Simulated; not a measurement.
# Σ5 (001) twist boundary in Ge (77 atoms): cheaper and dearer calculations compared, part 3 of 3

Aim: see how far forces, energy and pressure of Σ5 (001) twist boundary in Ge (77 atoms) move when the settings change, and what each change costs. A setting counts as converged where the r.m.s. difference of forces stays under 1 % of the r.m.s. force.

Kohn-Sham DFT, PBE, PAW (set soft_2), plane waves.

The cell: 77 Ge. The host structure and its lattice constant were typed by rule, without a check against the phase diagram.

So far. Step 9 (Functional revPBE): Forces differ from the reference by 15 meV/Å r.m.s., 4.5 % of their size; the pressure by +1.2 GPa. Step 10 (Dispersion D3(BJ)+ATM): Forces differ from the reference by 23 meV/Å r.m.s., 6.8 % of their size; the pressure by -1.8 GPa.

**11. Other settings**

Changed here: hamiltonian.pseudopotentials.kind = "paw", hamiltonian.pseudopotentials.source = "jth" and scf.convergence.dr2_threshold = 1e-05.

This step: Kohn-Sham DFT, PBE, PAW (jth set), plane waves.

input.yaml

```yaml
crystal:
  lattice:
    - [8.94608, 0.0, 0.0]
    - [0.0, 8.94608, 0.0]
    - [0.0, 0.0, 22.5646]
  atoms:
    [... the 77 atom lines of step 2 ...]
kpoints:
  mp_grid: { grid: [2, 2, 1] }
hamiltonian:
  xc: pbe
  pseudopotentials: { kind: paw, source: jth }
scf:
  occupations: { method: gaussian, width: 0.05 }
  convergence: { dr2_threshold: 1.0e-05 }
output:
  forces: true
  stress: true
  populations: intrinsic
  dos:
    method: { smearing: { sigma: 0.08 } }
    de: 0.1
    projected:
      site_lists:
        Ge: [Ge]
        lower_grain: [0, 1, 2, 3, 4, 5, 6, 7, 8, 9, 10, 11, 12, 13, 14, 15, 16, 17, 18, 19, 20, 21, 22, 23, 24, 25, 26, 27, 28, 29, 30, 31, 32, 33, 34, 35, 36, 37, 38, 39]
        upper_grain: [40, 41, 42, 43, 44, 45, 46, 47, 48, 49, 50, 51, 52, 53, 54, 55, 56, 57, 58, 59, 60, 61, 62, 63, 64, 65, 66, 67, 68, 69, 70, 71, 72, 73, 74, 75, 76]
  eigenvalues: true
```

On the command line:

```bash
$ dft run input.yaml --threads 8 --pin off --max-ram 15872MiB --backend cpu --events-out ev --progress --plain --runs-dir out
```

Numbers of over 12 decimals in the logs are rounded to 6 here.

Log:

```text
Warning: <dir> the checks of this Ge dataset prove no rule for summing its radial tables, as where they were carried onto another mesh than they were made on, and Gregory's rule is taken, under which a leading mesh point left out moves its sums only by what lay on the interval it spanned. [...]
Warning: scf.convergence.dr2_threshold = 1e-5 eV is looser than this run's default, which is 1e-7 eV or tighter. The error in the forces grows as the threshold's square root, so leave the key out unless less accurate forces are enough
Warning: output.stress: scf.convergence.dr2_threshold = 1e-5 eV is looser than the 7.7e-9 eV advised for a printed stress (1e-10 eV for each atom of the cell: 77). What an SCF threshold leaves in a stress goes as its square root, and in the free energy as the threshold itself, and one threshold admits the most on a small cell: [...]
Engine: dft, x86_64-unknown-linux-gnu
Pseudopotentials: kind: paw
Pseudopotential: Ge, paw, valence charge 14, recommended cutoff 1080 eV (normal), Ge.paw
[... 5 lines on functional and potentials left out ...]
Crystal: 77 atoms, lattice volume = 1805.898 Å³
Basis set: ecut = 1080 eV, 145349 PW (Γ), exchange–correlation on 192×192×486 points (8 copies of the dense FFT grid, shifted against one another)
Bands: 647, of which v1, the nominal top of the filled ones, is band 539 counted from 1 (538 counted from 0)
Symmetry: 1 space group operations
Space group: P1 (ITA 1), of the structure as read, at distance tolerance 1.2e-4 Å
k-points: 4
[... 3 lines on functional and potentials left out ...]
Initial density: superposition of atomic densities (chi_scale 0.1, normalization cell)
Initial wavefunctions: pseudopotential atomic-orbital guess
Functional: x = pbe(κ = 0.804, μ = 0.219515), c = pbe(β = 0.066725)
SCF iter   1: F=—  HF=-330547.659236 eV  |F-HF|=—  |Δ(HF+E_count)|=         —  Δρ=3.02e-2  dr2=1.66e1  ethr=1.00e-1  ⟨swp⟩=5.0  Hψ=15221  notcnv=0
preconditioner: auto → LDOS  [insulator: Δε(μ)=0.071 eV  Ē_g=22.339 eV  σ=0.050 eV  W_gap=0.68  n_scr=484 (ndim 8)  ℏωp=28.7 eV  f_vac=0.022  D(μ)=10.73/eV (n_scr^D=38)  ε∞_Penn≈2.6  β→1.0]
iter 2 solved again at ethr=1.51e-4 eV; its pass at ethr=1.54e-3 eV (dr2=1.63e0 eV) is discarded
SCF iter   2: F=—  HF=-330553.617503 eV  |F-HF|=—  |Δ(HF+E_count)|=    5.96e0  Δρ=6.97e-3  dr2=1.63e0  ethr=1.51e-4  ⟨swp⟩=10.2  Hψ=22191  notcnv=0  defer=24
SCF iter   3: F=—  HF=-330553.426730 eV  |F-HF|=—  |Δ(HF+E_count)|=   1.91e-1  Δρ=5.55e-3  dr2=5.75e-1  ethr=1.51e-4  ⟨swp⟩=7.8  Hψ=13374  notcnv=0  defer=21
SCF iter   4: F=—  HF=-330552.683507 eV  |F-HF|=—  |Δ(HF+E_count)|=   7.43e-1  Δρ=6.30e-4  dr2=1.15e-2  ethr=5.33e-5  ⟨swp⟩=5.8  Hψ=11567  notcnv=0  defer=11
SCF iter   5: F=—  HF=-330552.687949 eV  |F-HF|=—  |Δ(HF+E_count)|=   4.44e-3  Δρ=2.39e-4  dr2=2.55e-3  ethr=1.07e-6  ⟨swp⟩=5.0  Hψ=11650  notcnv=0  defer=13
SCF iter   6: F=—  HF=-330552.688222 eV  |F-HF|=—  |Δ(HF+E_count)|=   2.73e-4  Δρ=9.14e-5  dr2=4.84e-4  ethr=2.37e-7  ⟨swp⟩=4.8  Hψ=9313  notcnv=0  defer=4
SCF iter   7: F=—  HF=-330552.688219 eV  |F-HF|=—  |Δ(HF+E_count)|=   3.26e-6  Δρ=3.91e-5  dr2=8.41e-5  ethr=4.49e-8  ⟨swp⟩=4.8  Hψ=9725  notcnv=0  defer=4
SCF iter   8: F=—  HF=-330552.688227 eV  |F-HF|=—  |Δ(HF+E_count)|=   7.79e-6  Δρ=1.98e-5  dr2=2.21e-5  ethr=7.80e-9  ⟨swp⟩=4.8  Hψ=9517  notcnv=0  defer=4
```

Wall time 7.8 min (8 threads of Intel Xeon Platinum 8488C (Sapphire Rapids), shared host); peak memory 15 GiB.

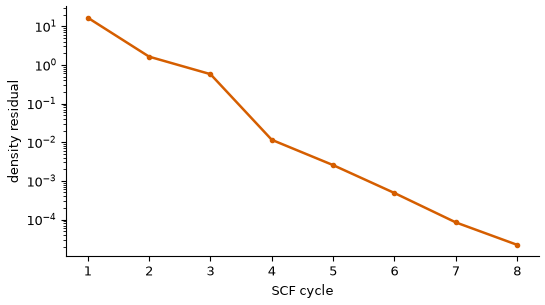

Residual by cycle in this run.

The run was cut off at its time limit.

After 8 cycles the residual stands at 2.2e-5.

The session had allowed this step about 7.8 min.

Runs without a result: hamiltonian.pseudopotentials.kind = "paw", hamiltonian.pseudopotentials.source = "jth" and scf.convergence.dr2_threshold = 1e-05 (cut at the time limit).

**12. All settings compared**

Each row is set against the plane-wave reference (Kohn-Sham DFT, PBE, PAW (set soft_2), plane waves; r.m.s. force component 0.341 eV/Å). Energies are set beside the reference only for runs with its functional, potentials and electron count. The program adds a Pulay correction for the finite basis to its stress, so pressure follows the cutoff otherwise than in a code without one. Times are for 8 threads of Intel Xeon Platinum 8488C (Sapphire Rapids), shared host. The reference's time includes the DOS and grids, which some other runs skip.

```csv
run,"Δ force, r.m.s. (meV/Å)",share of r.m.s. force (%),Δ energy (meV/atom),Δ pressure (GPa),cycles,time,host memory (GiB)
reference,-,-,-,-,11,97 s,11
cutoff 350 eV,0.819,0.24,9.06,0.0328,11,70 s,11
functional r2SCAN (500 eV),62.1,18.2,-,-2.71,11,2.7 min,11
cutoff 500 eV,0.05,0.0147,-0.953,4.0e-4,11,2 min,13
support functions low,0.241,0.0707,-1.31,0.0026,15,2.5 min,3.8
Γ point alone,81.8,24.0,5.62,0.865,12,17 s,3.0
support functions medium,0.224,0.0657,-1.31,0.0029,17,2.6 min,3.8
functional revPBE,15.4,4.52,-,1.24,11,85 s,12
dispersion D3(BJ)+ATM,23.2,6.82,-,-1.79,11,78 s,12
```

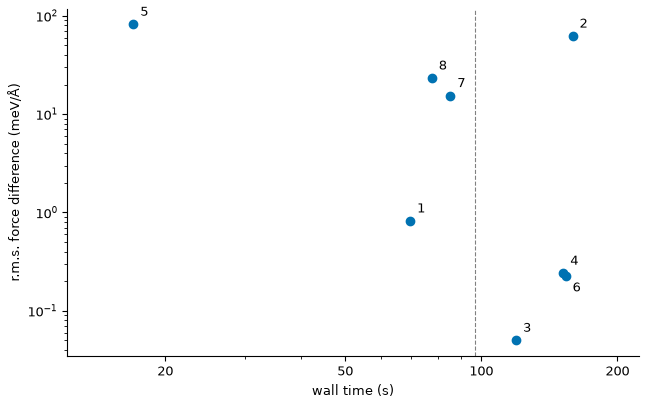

Force difference from the reference against wall time; the dashed line marks the reference's time. Points: 1 cutoff 350 eV; 2 functional r2SCAN (500 eV); 3 cutoff 500 eV; 4 support functions low; 5 Γ point alone; 6 support functions medium; 7 functional revPBE; 8 dispersion D3(BJ)+ATM.

**13. The reference in detail**

The comparisons rest on this run, so its electronic structure is set out here.

Neighbours are counted within 2.83 Å (Ge-Ge).

Length of the force by element and coordination:

```csv
element,coordination,atoms,mean length of the force (eV/Å),spread,least,most
Ge,all,77,0.419,0.416,0.0398,1.76
Ge,2,4,1.60,0.0975,1.51,1.76
Ge,3,10,1.03,0.226,0.75,1.47
Ge,4,63,0.248,0.164,0.0398,0.863
```

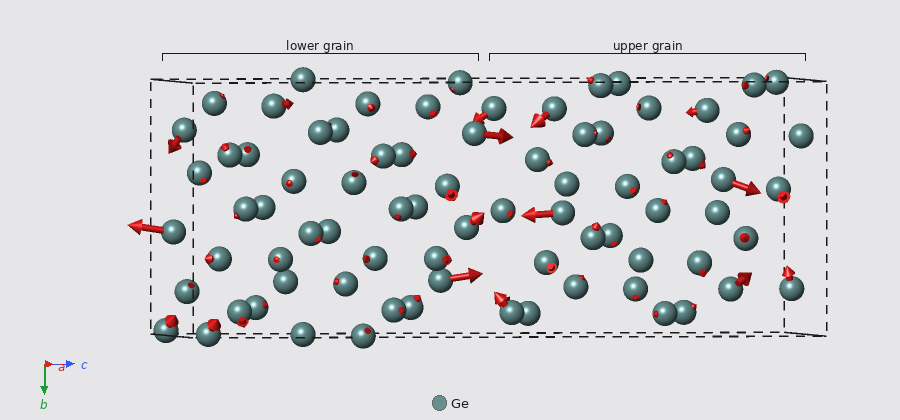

Forces as arrows; the longest in the cell is 1.76 eV/Å. Some periodic images of atoms are drawn too.

The mean of these charges, 0.024 e, is only the charge that the projection spills.

Löwdin charges by element and coordination (they lack the spilled electrons, 0.024 e an atom on average):

```csv
element,coordination,atoms,mean charge (e),spread,least,most
Ge,all,77,0.0235,0.02,-0.0439,0.07
Ge,2,4,-0.0106,0.0267,-0.0439,0.0307
Ge,3,10,0.0042,0.0272,-0.0323,0.0576
Ge,4,63,0.0288,0.0129,0.0046,0.07
```

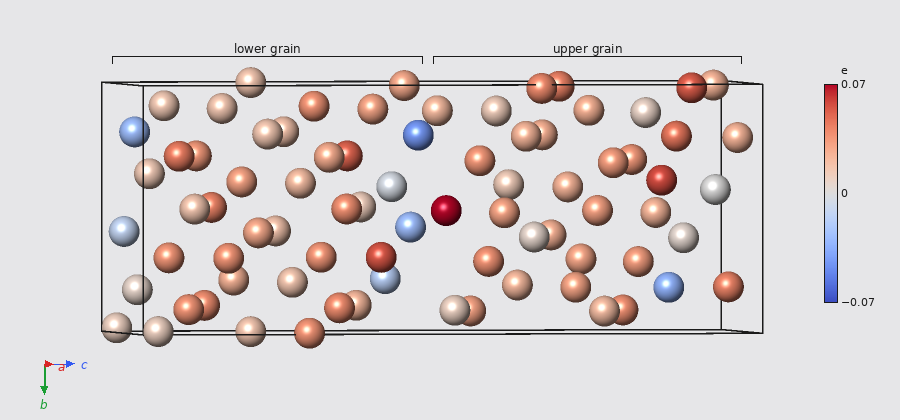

Atoms coloured by Löwdin charge. Some periodic images of atoms are drawn too.

By region:

```csv
region,atoms,mean length of the force (eV/Å)
lower grain,40,0.402
upper grain,37,0.438
```

Density of states as counts of states in windows of 1 eV (from the Fermi level), total and the larger projections:

```csv
from (eV),to (eV),total,Ge p,lower grain,upper grain,Ge s
-10,-9,15.5,4.6,7.7,7.8,10.8
-9,-8,19.8,7.0,10.7,9.1,12.7
-8,-7,23.2,10.5,11.9,11.2,12.6
-7,-6,21.6,9.9,11.0,10.5,11.6
-6,-5,9.9,4.9,5.2,4.6,4.9
-5,-4,13.7,10.5,7.1,6.5,3.0
-4,-3,44.1,39.9,22.6,21.2,3.9
-3,-2,47.6,44.9,24.5,22.8,2.3
-2,-1,36.4,34.1,19.1,17.0,2.0
-1,0,22.4,20.0,11.6,10.5,2.1
0,1,23.9,18.7,10.9,12.3,4.4
1,2,29.0,20.0,14.8,12.4,7.2
2,3,45.9,30.7,22.3,19.5,11.0
3,4,39.5,28.5,17.4,17.3,6.1
4,5,51.7,37.9,22.4,19.9,4.4
```

The curve was stored every 0.10 eV, coarse against its broadening of 0.08 eV, so these counts are rough.

Between -25 and -10 eV lie 823 more states.

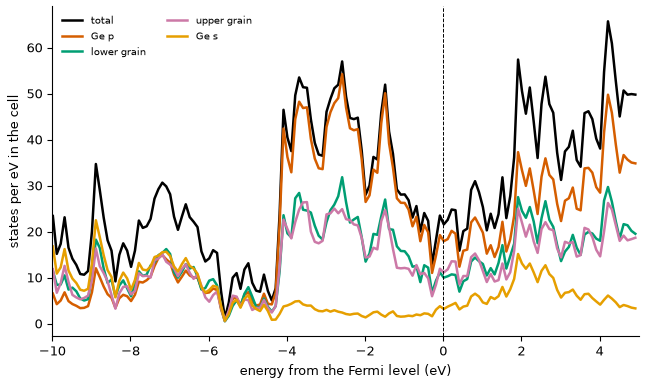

Total and projected density of states, with the broadening of the input.

The levels nearest the highest filled one (over half full), pooled over k-points and spins:

```csv
level less the highest filled one (eV),occupation
-0.0929,2.00
-0.0874,1.99
-0.0666,1.97
-0.0491,1.91
-0.008,1.40
0,1.24
0.0179,0.837
0.0287,0.608
0.0834,0.04
0.105,0.008
0.125,0.001
0.146,0
```

Planar average of the electrostatic potential energy along the normal, with the Fermi level as zero, after a running mean with a triangular window 4 Å wide at its base:

```csv
height (Å),potential energy (eV)
0.0,-3.17
0.8,-3.70
1.8,-4.08
2.7,-4.16
3.5,-4.16
4.5,-4.20
5.4,-4.17
6.3,-4.15
7.2,-4.16
8.0,-4.05
9.0,-3.69
9.9,-2.89
10.7,-1.86
11.7,-1.83
12.6,-2.79
13.4,-3.73
14.4,-4.18
15.2,-4.18
16.1,-4.20
17.1,-4.23
17.9,-4.19
18.9,-4.06
19.7,-3.67
20.6,-2.98
21.6,-2.67
22.4,-3.05
```

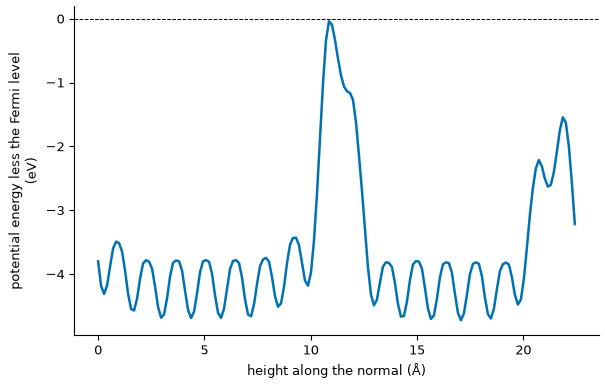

Planar average of the electrostatic potential energy; the dashed line is the Fermi level.

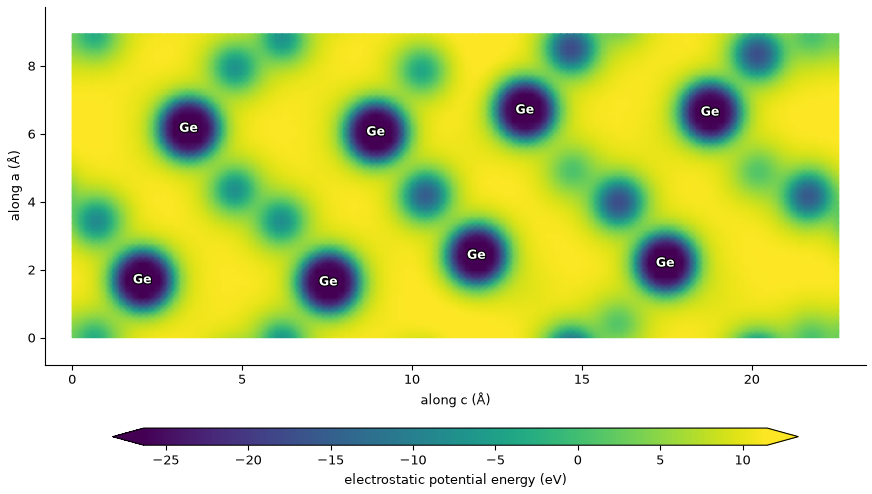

Electrostatic potential energy in the ca plane at fractional y = 0.096, with atoms of Ge within 0.2 Å of it. With pseudopotentials it is smooth inside the atoms' cores, unlike the true potential.

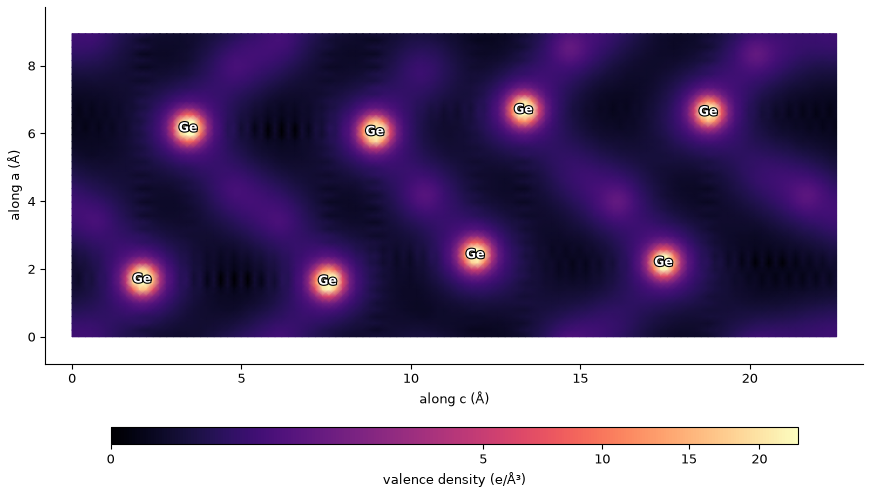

Valence density in the ca plane at fractional y = 0.096, with atoms of Ge within 0.2 Å of it. It is the smooth field of the valence electrons, not physical close to the nuclei. The colour scale is stretched toward low values.

Forces differ by site in this geometry: Ge atoms with 3 neighbours bear 1.0 eV/Å on average, against 0.25 eV/Å for those with 4. Löwdin charges run from -0.04 to +0.07 e, about a mean that is the spilled charge alone. Within 0.4 eV of the Fermi level the largest share is Ge p (84 % of the projected weight).

**14. Distances and neighbours**

These statistics describe the geometry on which the runs were made.

Density 5.14 g/cm³, 23.45 Å³ an atom.

Pair distribution function in bins of 0.2 Å:

```csv
r (Å),total
2.30,0.47
2.50,5.39
2.70,0.04
2.90,0.00
3.10,0.10
3.30,0.09
3.50,0.16
3.70,0.19
3.90,4.24
4.10,1.72
4.30,0.19
4.50,1.10
4.70,3.21
4.90,0.30
5.10,0.24
5.30,0.15
5.50,0.57
5.70,1.12
5.90,0.37
6.10,2.13
6.30,0.44
6.50,0.33
6.70,0.68
6.90,2.71
7.10,0.67
7.30,1.83
7.50,0.57
7.70,0.36
```

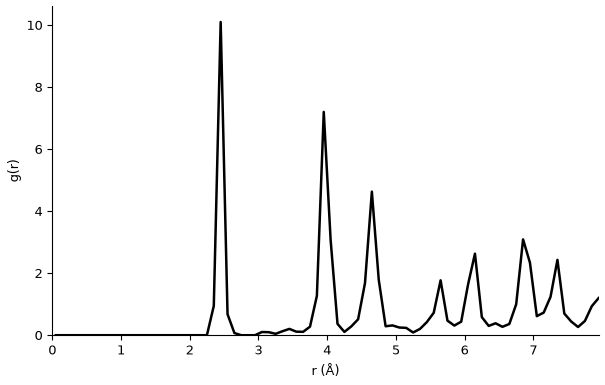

Pair distribution functions.

Bonds by pair of elements; cutoffs follow the first minimum of g(r), held within bounds set by covalent radii, and pairs that aren't listed don't count as bonded:

```csv
pair A-B,cutoff (Å),bonds,mean length (Å),spread (Å),shortest (Å),B about A,A about B
Ge-Ge,2.83,145,2.44,0.034,2.37,3.77,3.77
```

How many atoms have how many bonded neighbours:

```csv
element,mean,2,3,4
Ge,3.77,4,10,63
```

Rings of the network by King's shortest-path rule, up to 12 atoms, one path for each pair of neighbours; H, halogens, alkali and alkaline-earth atoms are left out, and the last column divides by all other atoms, bonded or not:

```csv
ring size (atoms),rings,per network atom
4,3,0.039
6,106,1.38
8,18,0.234
10,9,0.117
```

The first peak of g(r) lies near 2.44 Å. By these cutoffs 82 % of Ge atoms have 4 bonded neighbours. Rings of 6 atoms are the most common (78 % of those counted); sizes run from 4 to 10.

Local excerpt of 15 atoms (numbers count through the whole input) about Ge77, which has 3 bonded neighbours where the commonest count for Ge is 4; x, y, z are measured from there.

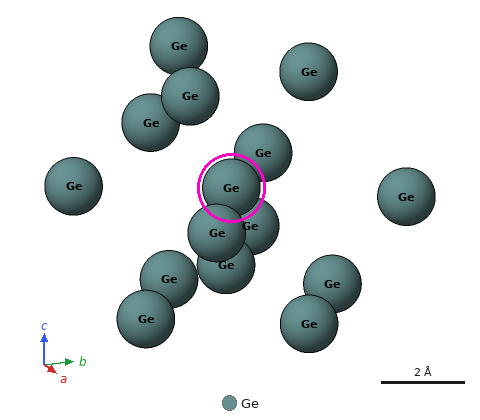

The atoms of the table, within 4.3 Å (arrows a, b, c point along x, y, z); some may hide others; the central atom is ringed.

```csv
atom,x,y,z,distance (Å),bonds,Löwdin charge (e),Fx,Fy,Fz (eV/Å)
Ge77,0.00,0.00,0.00,0.00,3,0.06,0.45,0.49,1.30
Ge60,-1.66,1.05,-1.44,2.44,4,0.02,0.00,0.04,0.01
Ge68,1.88,-0.77,-1.41,2.47,4,0.03,-0.06,0.19,0.26
Ge62,-1.23,-1.65,1.47,2.52,4,0.02,0.06,0.08,-0.01
Ge9,0.56,1.78,2.89,3.44,2,-0.01,-0.11,-0.27,-1.74
Ge61,-1.78,-3.43,-0.11,3.87,4,0.05,-0.21,0.02,-0.18
Ge59,-2.54,-0.73,-2.84,3.89,4,0.03,0.11,-0.11,-0.09
Ge67,1.02,-2.53,-2.82,3.93,4,0.03,-0.10,-0.02,-0.16
Ge75,-3.46,1.98,-0.13,3.99,4,0.00,0.40,-0.03,-0.11
Ge65,-0.74,2.83,-2.81,4.06,4,0.03,0.04,-0.06,0.02
Ge5,-2.86,-0.37,2.88,4.07,4,0.01,-0.09,0.13,0.09
Ge73,3.73,-1.64,-0.09,4.08,4,0.05,0.24,-0.11,0.18
Ge69,2.80,1.04,-2.81,4.10,4,0.03,0.08,-0.16,0.12
Ge3,2.26,-1.82,2.98,4.16,3,-0.03,-0.48,0.77,-0.44
Ge71,1.94,3.82,-0.07,4.28,3,-0.03,-0.43,-0.53,0.78
```

The column of bonds counts only the pairs Ge-Ge within 2.83 Å; other neighbours, such as metal atoms beside each other in a compound, aren't counted, and periodic images can show an atom twice.

**15. Outcome**

```
free energy per atom         : -4294.7367 eV/atom
density                      : 5.142 g/cm³
pressure                     : 4.695 GPa
r.m.s. force component       : 0.3411 eV/Å
wall time of the 10 DFT runs : 23 min
```

What this shows: Tightening the reference moves its forces by 0.015 % with a cutoff of 500 eV, within the tolerance. No finished run tests a denser k-mesh on its own, so convergence there is open, and in a cell without a clear gap sampling can be the largest error. Of the other numerical variants, support functions medium (0.066 %), support functions low (0.071 %) and cutoff 350 eV (0.24 %) stay within 1 % of the reference; Γ point alone (24 %) lies over 1 %. Among the changes of functional, dispersion, potentials or spin set against this reference, functional r2SCAN (500 eV) moves the forces most, by 62 meV/Å r.m.s. (18 %). At 77 atoms the fastest of the runs at a preset level, support functions low, takes roughly 1.6 times the time of plane waves (whose run also made extra analyses, so the like-for-like ratio is larger), in 15 SCF cycles against 11. Differences between support functions and plane waves include what basis error the plane-wave run still has.

5 levels are partly filled, by over 2 % (on the run's k-points): no clear gap opens at this level. Levels of broken or missing bonds inside a gap of the host would look the same. Forces differ by site in this geometry: Ge atoms with 3 neighbours bear 1.0 eV/Å on average, against 0.25 eV/Å for those with 4. Counting bonds as in the table, 82 % of Ge atoms have 4 bonded neighbours.

**Limits.** The geometry was minimised with a classical potential and isn't relaxed at this level: its force components are 0.34 eV/Å r.m.s. The pressure of 4.7 GPa says that the cell would expand at this level of theory.

[Logs are printed without paths, hosts, clocks, repeated set-up lines and the standing remarks that a program may print on its own settings, such as how far it seeks lower states.]

[Hosts, paths, dates, database ids (printed as entryN), source tags and the programs' standing remarks are cut or masked in the printed files.]
